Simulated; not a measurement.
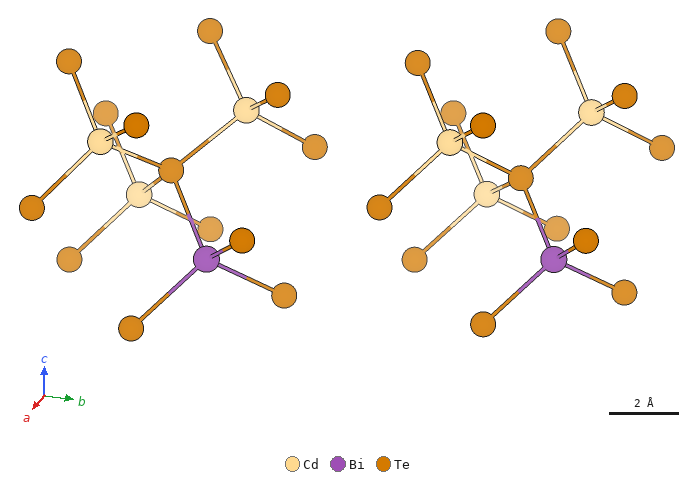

Two geometries of a defect cell of composition Cd31BiTe32 (cell charge +3), drawn at one scale. One is the start of a relaxation, the other its converged end. Style: ball-and-stick. Shown: the atoms within 5.0 Å of the atom that moves most (axes of the cell of the calculation (origin shifted)), from a free direction.

Theory: DFT, PBEsol, PAW, plane waves. Settings: plane-wave cutoff 420 eV; k-point mesh 1 × 1 × 1; mesh shifted by (0.25, 0.25, 0.25); collinear spin; atoms relaxed in a fixed cell; force threshold 0.03 eV/Å; at most 80 steps.

### Which one is relaxed?

The left one is the relaxed one. The energy falls by 0.820 eV per cell of the calculation in 4 geometry steps. Largest force component: 0.88 eV/Å at the start, 0.015 eV/Å at the end. A Te atom moves most: 0.25 Å along [−2 −2 3]. By element the largest moves are Te 0.25 Å, Cd 0.13 Å, Bi 0.02 Å. The cell stays as it was. Near-neighbour distances that change, for instance: Bi–Te 2.784 → 3.017 Å, Bi–Te 2.821 → 3.014 Å, Bi–Te 2.850 → 2.987 Å, Cd–Te 2.867 → 2.802 Å. Among the angles between lasting bonds that change: Te–Cd–Te 110.1° → 103.6°, Cd–Te–Bi 109.3° → 103.5°, Cd–Te–Cd 108.5° → 114.1°.

Limits of the set-up: the cell is charged, on a uniform background, and energies carry no finite-size correction.

The PBEsol relaxation behind this (64 atoms in its input) needed 12 s (wall time) on one NVIDIA GB200 GPU, with 8 threads of Arm Neoverse V2. Command: `dft run in.yaml --threads 8 --pin off --max-ram 118750MiB --runs-dir r --events-out ev --progress --plain --backend cuda --devices 0, --max-vram 170GiB`. The host was shared, and the program was a development build.
